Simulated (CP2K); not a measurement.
# IPEA1-xTB run of CHFOSe (SMILES OC(F)=[Se])

Aim: the vertical ionisation energy of CHFOSe at IPEA1-xTB, from 2 runs. 

Program for the calculation: CP2K 2026.2.

2 further runs of the same task are left out: 1 that didn't finish, 1 set aside as unsound or not needed.

**1. Starting point**

CHFOSe: 5 atoms, total charge 0, spin state singlet. SMILES: `OC(F)=[Se]`. The shape comes from GFN2-xTB, which is rough for such elements, and wasn't checked as a minimum. This is one conformer, not always the lowest.

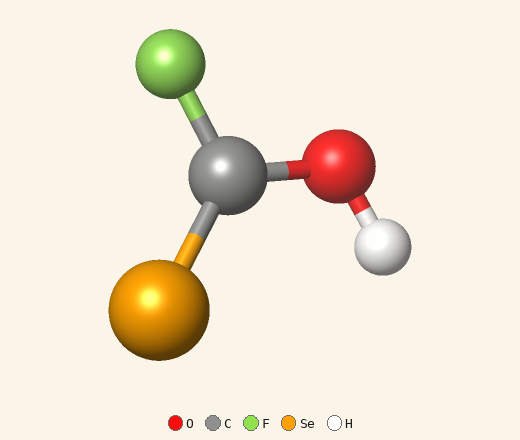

The structure, seen from a chosen angle (oxygen red, carbon grey, fluorine green, selenium orange, hydrogen white).

**2. Energy and forces at IPEA1-xTB**

The input, run.inp:

```
&GLOBAL
    PROJECT run
    RUN_TYPE ENERGY_FORCE
    PRINT_LEVEL MEDIUM
&END GLOBAL
&FORCE_EVAL
    METHOD QUICKSTEP
    &DFT
        CHARGE 0
        MULTIPLICITY 1
        &QS
            METHOD XTB
            EPS_DEFAULT 1.0E-10
            &XTB
                GFN_TYPE TBLITE
                &TBLITE
                    METHOD IPEA1
                &END TBLITE
                CHECK_ATOMIC_CHARGES F
            &END XTB
        &END QS
        # cluster boundary conditions
        &POISSON
            PERIODIC NONE
            POISSON_SOLVER ANALYTIC
        &END POISSON
        &SCF
            SCF_GUESS ATOMIC
            EPS_SCF 1.0E-07
            MAX_SCF 150
            ADDED_MOS 4
            &DIAGONALIZATION
                ALGORITHM STANDARD
            &END DIAGONALIZATION
            &MIXING
                METHOD DIRECT_P_MIXING
                ALPHA 0.4
            &END MIXING
            &SMEAR ON
                METHOD FERMI_DIRAC
                ELECTRONIC_TEMPERATURE [K] 300
            &END SMEAR
        &END SCF
        &PRINT
            &MOMENTS
                PERIODIC F
                REFERENCE COM
                MAX_MOMENT 1
            &END MOMENTS
            &MO ON
                ENERGIES T
                OCCUPATION_NUMBERS T
                NDIGITS 6
                &EACH
                    QS_SCF 0
                &END EACH
                ADD_LAST NUMERIC
            &END MO
            &HIRSHFELD OFF
            &END HIRSHFELD
        &END PRINT
    &END DFT
    # atoms, cell and kinds
    &SUBSYS
        &CELL
            ABC [angstrom] 18.4 18.7 17.3
            PERIODIC NONE
        &END CELL
        &COORD
            O      0.278180     0.996150     0.142420
            C      0.154340    -0.311740     0.084770
            F      1.198140    -0.890160     0.648630
            Se    -1.153740    -1.240710    -0.611500
            H     -0.476920     1.446470    -0.264320
        &END COORD
        &TOPOLOGY
            &CENTER_COORDINATES
            &END CENTER_COORDINATES
        &END TOPOLOGY
    &END SUBSYS
    &PRINT
        &FORCES ON
        &END FORCES
    &END PRINT
&END FORCE_EVAL
```

Run with:

```bash
OMP_NUM_THREADS=1 cp2k.psmp -i run.inp > run.out 2>&1
```

The log of the run:

```text
CP2K| version string:                                       CP2K version 2026.2
 CP2K| Input file name                                                   run.inp

 GLOBAL| Basis set file name                                           BASIS_SET
 GLOBAL| Potential file name                                           POTENTIAL
 GLOBAL| Coordinate file name                                      __STD_INPUT__
 GLOBAL| Method name                                                        CP2K
 GLOBAL| Project name                                                        run
 GLOBAL| Run type                                                   ENERGY_FORCE
 GLOBAL| FFT library                                                       FFTW3
 GLOBAL| Diagonalization library                                       ScaLAPACK
 GLOBAL| Global print level                                               MEDIUM
 GLOBAL| Total number of message passing processes                             1
 GLOBAL| Number of threads for this process                                    1
 GLOBAL| CPU model name                                 Intel(R) Xeon(R) 6975P-C

 CELL| Volume [angstrom^3]:                                          5952.584000
 CELL| Vector a [angstrom]:      18.400     0.000     0.000   |a| =    18.400000
 CELL| Vector b [angstrom]:       0.000    18.700     0.000   |b| =    18.700000
 CELL| Vector c [angstrom]:       0.000     0.000    17.300   |c| =    17.300000
 CELL| Angle (b,c), alpha [degree]:                                    90.000000
 CELL| Angle (a,c), beta  [degree]:                                    90.000000
 CELL| Angle (a,b), gamma [degree]:                                    90.000000
 CELL| Numerically orthorhombic:                                             YES
 CELL| Periodicity                                                          NONE

 GENERATE|  Preliminary Number of Bonds generated:                             0
 GENERATE|  Achieved consistency in connectivity generation.

                  #####   #####        #     #   #     #       #
                 #     # #     #      #    ##### #     #   # #####  ####
                 #     # #           #       #   ###   #       #   #    #
                 #     #  #####     #        #   #  #  #   #   #   ######
                 #   # #       #   #         #   #   # #   #   #   #
                 #    #  #     #  #          #   #  #  # # #   #    #   #
                  #### #  #####  #           #   ###   ##  #   #     ###

                                   IPEA1-xTB
                                 Version 0.0

 xTB| Parameter file                                             xTB1_parameters
 xTB| Basis expansion STO-NG                                                   6
 xTB| Basis expansion STO-NG for Hydrogen                                      4
 xTB| Repulsive pair potential accuracy                               0.1000E-09
 xTB| Repulsive enhancement factor                                      0.000000
 xTB| Halogen interaction potential                                            T
 xTB| Halogen interaction potential cutoff radius                         20.000
 xTB| Nonbonded interactions                                                   F
 xTB| vdW potential type:                                              DFTD3(BJ)
 xTB| D3 Dispersion: Parameter                                         dftd3.dat
 xTB| Huckel constants ks kp kd                        1.850     2.250     2.000
 xTB| Huckel constants ksp k2sh                                  2.080     2.850
 xTB| Mataga-Nishimoto exponent                                            2.000
 xTB| Repulsion potential exponent                                         1.500
 xTB| Coordination number scaling kcn(s) kcn(p) kc     0.006    -0.003    -0.005
 xTB| Electronegativity scaling                                           -0.007
 xTB| Halogen potential scaling kxr kx2                          1.300     0.440
 xTB| SCC mixer:                                                       AUTO
 xTB| tblite accuracy:                                                 1.000E+00
 xTB| tblite SCC mixer damping:                                            0.400
 xTB| tblite SCC mixer iterations:                                           250
 xTB| tblite SCC mixer memory:                                               250
 xTB| tblite SCC mixer solver:                                         GVD
 xTB| tblite SCC mixer omega0:                                         1.000E-02
 xTB| tblite SCC mixer min weight:                                     1.000E+00
 xTB| tblite SCC mixer max weight:                                     1.000E+05
 xTB| tblite SCC mixer weight factor:                                  1.000E-02

 ATOMIC KIND INFORMATION

  1. Atomic kind: O                                     Number of atoms:       1

     Orbital Basis Set                                                 O _STO-9G

       Number of orbital shell sets:                                           3
       Number of orbital shells:                                               3
       Number of primitive Cartesian functions:                               21
       Number of Cartesian basis functions:                                    5
       Number of spherical basis functions:                                    5
       Norm type:                                                              3

     AE Potential information for                                         Oxygen
       Gaussian exponent of the core charge distribution:               3.753049
       Electronic configuration (s p d ...):                       2   4   0   0

[... 126 lines left out ...]
 Number of orbital functions:                                                 26
 Number of independent orbital functions:                                     26

 SCF WAVEFUNCTION OPTIMIZATION

  Step     Update method      Time    Convergence         Total energy    Change
  ------------------------------------------------------------------------------
     1 TBLite/Diag 0.40E+00    0.0     3.78465532       -14.3843743842 -1.44E+01
     2 TBLite/Diag 0.40E+00    0.0     3.77979750       -13.3174685860  1.07E+00
     3 TBLite/Diag 0.40E+00    0.0     0.28702197       -15.0523059017 -1.73E+00
     4 TBLite/Diag 0.40E+00    0.0     0.36913921       -16.5316469610 -1.48E+00
     5 TBLite/Diag 0.40E+00    0.0     0.07992985       -16.4413291078  9.03E-02
     6 TBLite/Diag 0.40E+00    0.0     0.30441146       -16.5638960724 -1.23E-01
     7 TBLite/Diag 0.40E+00    0.0     0.18630969       -16.5511310396  1.28E-02
     8 TBLite/Diag 0.40E+00    0.0     0.17789444       -16.5670373118 -1.59E-02
     9 TBLite/Diag 0.40E+00    0.0     0.00316860       -16.5663105511  7.27E-04
    10 TBLite/Diag 0.40E+00    0.0     0.05319395       -16.5762315378 -9.92E-03
    11 TBLite/Diag 0.40E+00    0.0     0.02108678       -16.5782248189 -1.99E-03
    12 TBLite/Diag 0.40E+00    0.0     0.01183903       -16.5784853310 -2.61E-04
    13 TBLite/Diag 0.40E+00    0.0     0.00057633       -16.5784870357 -1.70E-06
    14 TBLite/Diag 0.40E+00    0.0     0.00022179       -16.5784871868 -1.51E-07
    15 TBLite/Diag 0.40E+00    0.0     0.00005336       -16.5784871888 -2.04E-09
    16 TBLite/Diag 0.40E+00    0.0     0.00001309       -16.5784871893 -4.26E-10
    17 TBLite/Diag 0.40E+00    0.0     0.00000160       -16.5784871893  1.71E-13
    18 TBLite/Diag 0.40E+00    0.0     0.00000071       -16.5784871893 -1.33E-12
    19 TBLite/Diag 0.40E+00    0.0     0.00000006       -16.5784871893 -7.11E-15

  *** SCF run converged in    19 steps ***

  Core Hamiltonian energy:                                    -16.69292579141851
  Repulsive potential energy:                                   0.08707719670656
  Electrostatic energy:                                         0.02854359486339
  Self-consistent dispersion energy:                            0.00000000000000
  Non-self consistent dispersion energy:                       -0.00118218941928
  Correction for halogen bonding:                               0.00000000000000
  Electronic entropic energy:                                  -0.00000000000000
  Fermi energy:                                                -0.31884511599929

  Total energy:                                               -16.57848718926783
  Total energy (extrapolated to T->0):                        -16.57848718926783

 MULLIKEN POPULATION ANALYSIS

  # Atom   Element   Kind        Atomic population                    Net charge
       1     O          1                 6.224734                     -0.224734
       2     C          2                 3.756562                      0.243438
       3     F          3                 7.108013                     -0.108013
       4     Se         4                 6.186895                     -0.186895
       5     H          5                 0.723795                      0.276205
 # Total charge                          24.000000                     -0.000000

 TB_DIPOLE| Dipole type                                             non-periodic
 TB_DIPOLE| Ref. Point [Bohr]      16.41318176      15.96802098      15.82095671
 TB_DIPOLE| Moment [a.u.]          -0.13314851       0.80841505      -0.07587524
 TB_DIPOLE| Moment [Debye]         -0.33842973       2.05478590      -0.19285561
 TB_DIPOLE| Derivative [a.u.]       0.00000000       0.00000000       0.00000000

 MO| EIGENVALUES AND OCCUPATION NUMBERS
 MO|
 MO|  Index      Eigenvalue [a.u.]        Eigenvalue [eV]             Occupation
 MO|      1              -1.103385             -30.024624               2.000000
 MO|      2              -1.052772             -28.647377               2.000000
 MO|      3              -0.892636             -24.289873               2.000000
[... 22 lines of this table left out ...]
 MO|     26               6.311197             171.736393               0.000000
 MO| Sum:                                                              24.000000
 MO| E(Fermi):           -0.318845 a.u.         -8.676217 eV
 MO| Band gap:            0.123794 a.u.          3.368604 eV

 ENERGY| Total FORCE_EVAL ( QS ) energy [hartree]            -16.578487189267829

 FORCES| Atomic forces [hartree/bohr]
 FORCES|   Atom     x               y               z               |f|
 FORCES|      1 -4.21875328E-03 -2.71124051E-02 -2.01757974E-03   2.75127428E-02
 FORCES|      2  2.25284725E-02  3.31239374E-02  1.18370398E-02   4.17713156E-02
 FORCES|      3 -1.20343587E-02  5.46644012E-03 -6.50004249E-03   1.47295047E-02
 FORCES|      4 -9.29229763E-03 -8.54890286E-03 -4.91570393E-03   1.35497115E-02
 FORCES|      5  3.01693717E-03 -2.92906955E-03  1.59628636E-03   4.49772036E-03
 FORCES| Sum     2.34187669E-17 -1.47885176E-16  1.34007389E-16
 FORCES| Total atomic force                                       2.00938907E-16

 MEMORY| Estimated peak process memory [MiB]                                 193

 -------------------------------------------------------------------------------
 ----                             MULTIGRID INFO                            ----
 -------------------------------------------------------------------------------
 total grid count     :          8190              cutoff [a.u.]            1.00

 -------------------------------------------------------------------------------
 -                                                                             -
 -                                T I M I N G                                  -
 -                                                                             -
 -------------------------------------------------------------------------------
 SUBROUTINE                       CALLS  ASD         SELF TIME        TOTAL TIME
                                MAXIMUM       AVERAGE  MAXIMUM  AVERAGE  MAXIMUM
 CP2K                                 1  1.0    0.004    0.004    0.046    0.046
 qs_forces                            1  2.0    0.000    0.000    0.033    0.033
 qs_energies                          1  3.0    0.000    0.000    0.030    0.030
 scf_env_do_scf                       1  4.0    0.000    0.000    0.026    0.026
 scf_env_do_scf_inner_loop           19  5.0    0.001    0.001    0.026    0.026
 qs_scf_new_mos                      19  6.0    0.000    0.000    0.022    0.022
 cp_dbcsr_plus_fm_fm_t               21  7.9    0.000    0.000    0.012    0.012
 calculate_dm_sparse                 20  7.0    0.000    0.000    0.012    0.012
 dbcsr_multiply_generic              21  8.9    0.001    0.001    0.009    0.009
 qs_init_subsys                       1  2.0    0.002    0.002    0.008    0.008
 copy_dbcsr_to_fm                    39  7.4    0.000    0.000    0.005    0.005
 eigensolver                         20  7.0    0.000    0.000    0.005    0.005
 make_m2s                            42  9.9    0.000    0.000    0.005    0.005
 dbcsr_complete_redistribute         81  9.2    0.002    0.002    0.005    0.005
 cp_fm_syevd                         20  8.0    0.000    0.000    0.004    0.004
 -------------------------------------------------------------------------------

 -------------------------------------------------------------------------------
```

It took 1 s on 1 thread of Intel Xeon 6975P-C (Granite Rapids), shared host; peak memory 0.19 GiB.

(Continued in part 2 of 2.)
